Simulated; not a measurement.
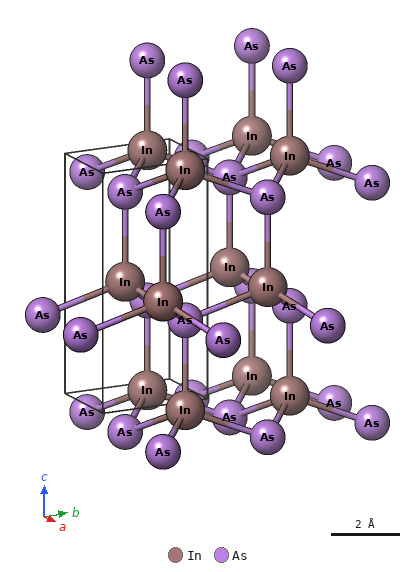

Crystalline InAs (built on the wurtzite type), before the relaxation. Style: ball-and-stick. Shown: the cell of the calculation, repeated 2 × 2 × 1 with one cell outlined, slightly off an axis.

Computed with DFT, PBEsol, plane waves, PAW.

Input file:
```yaml
crystal:
  lattice:
    - [4.3674281398, 0.0, 0.0]
    - [-2.1837140699, 3.7823037182, 0.0]
    - [0.0, 0.0, 7.1722674935]
  atoms:
    - { symbol: In, position: [0.3333333333, 0.6666666667, 0.0003110704] }
    - { symbol: In, position: [0.6666666667, 0.3333333333, 0.5003110704] }
    - { symbol: As, position: [0.3333333333, 0.6666666667, 0.3746889296] }
    - { symbol: As, position: [0.6666666667, 0.3333333333, 0.8746889296] }
kpoints:
  mp_grid: { grid: [6, 6, 4] }
hamiltonian:
  xc: pbesol
scf:
  occupations: { method: fermi_dirac, width: 0.02 }
relax:
  f_tol: 0.005
  cell: {}
```

Launched with:
```bash
dft run input.yaml --threads 2 --pin off --max-ram 2211MiB --backend cpu --events-out ev --progress --plain --runs-dir out
```

What does the optimiser find from here?

Answer. No atom moves by more than 0.005 Å relative to the cell. The volume changes by −4.8 %, with a = b 4.367 → 4.297 Å (−1.6 %), c 7.172 → 7.056 Å (−1.6 %). Some distances before and after: In1–As3 2.685 → 2.641 Å, In1–As4 2.678 → 2.635 Å. The space group stays P6_3mc (No. 186). Over 3 accepted moves (4 points after the start) the energy falls by 44.6 meV per cell of the calculation. Largest force component: 0.0068 eV/Å at the start, 0.00049 eV/Å at the end. The pressure goes from −2.41 to −0.01 GPa. At 1 point the geometry stayed and the basis and grid were re-selected for the new cell (energy shift of 1.0 meV per cell of the calculation at most each time).

Final geometry:

```
CELL_PARAMETERS angstrom
4.29742 0.00000 0.00000
-2.14871 3.72168 0.00000
0.00000 0.00000 7.05584
ATOMIC_POSITIONS crystal
In 0.33333 0.66667 0.00032
In 0.66667 0.33333 0.50032
As 0.33333 0.66667 0.37468
As 0.66667 0.33333 0.87468
```

After the run, drawn alike:

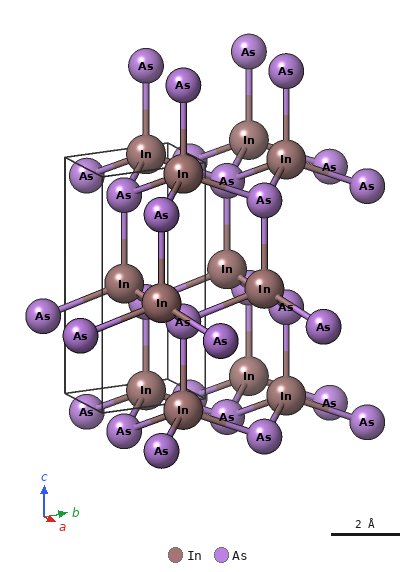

The PBEsol relaxation behind this (4 atoms in its input) took 18 s of wall time on 2 threads of Arm Neoverse V1, with a peak memory of 0.38 GiB. The host was shared, and the program was a development build.
